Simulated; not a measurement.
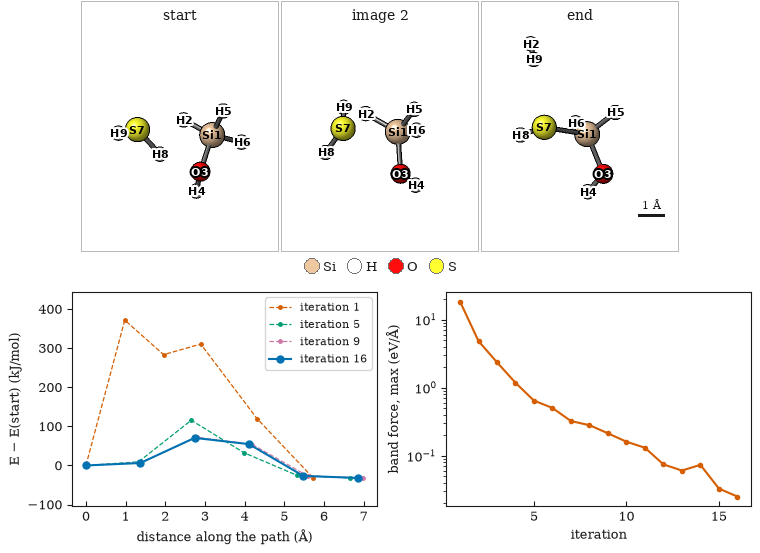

NEB run on SiH6SO. Images are numbered from 0 (start) to 5 (end). The plot follows the band through its iterations. Style: ball-and-stick. Shown from a free direction.

Computed with an electronic-structure code, RKS PBE-D4/def2-SVP. Settings: 4 movable images; no climbing image; force threshold 0.03 eV/Å; iteration limit 60; starting path through a guess of the saddle point.

How did the profile develop, and is the result final?

The run is converged, with reservations. The band converged in 16 iterations. The largest component of the band force went from 18 to 0.025 eV/Å. No image climbed, so unless symmetry puts the highest image on the saddle point, the true maximum along this path can be higher. The first iteration put the highest image at 371.6 kJ/mol. The energy climbs by 70.6 kJ/mol to image 2 and then falls by 102.4 kJ/mol, so the end point sits at −31.8 kJ/mol.

The run took 2.1 min on 1 thread of Arm Neoverse V2, on a shared host, peak memory 0.14 GiB.
